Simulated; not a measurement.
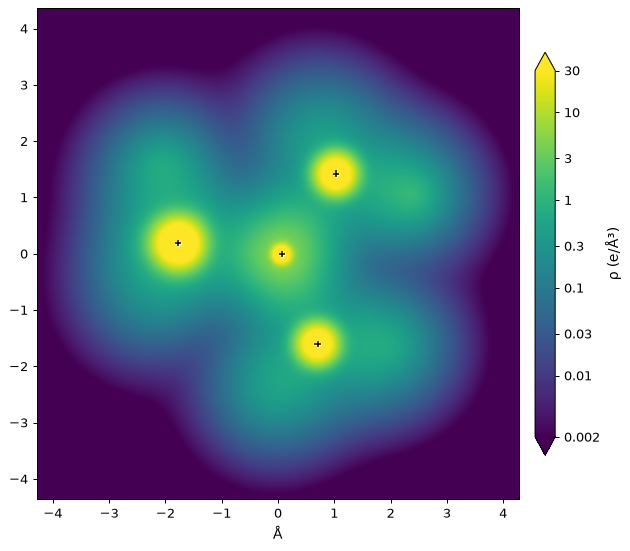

The total electron density on a plane through atoms (crosses mark nuclei in the plane).

The calculation used RKS PBE0-D4/def2-TZVPP.

Candidates:
A. GeH9NSi2 (SMILES [SiH3][N]([SiH3])[GeH3])
B. CH3AlOS
C. CH6B2Si (SMILES B1CB[SiH2]1)

> Which system is this?

Candidate A: GeH9NSi2 on the plane of atoms Si1, N2 and Ge4, which holds Si, N and Ge. Si–N (1.73 Å): ρ is about 1.1 e/Å³ halfway. Ge–N (1.86 Å): the density is about 0.91 e/Å³ at the midpoint.

Time and hardware: 3 timed runs behind this (PBE0-D4/def2-TZVPP single point) took 1.4 to 5 s of wall time each, on 2 to 4 threads of Arm Neoverse V1 or Intel Xeon 6975P-C. Shared hosts; development build.
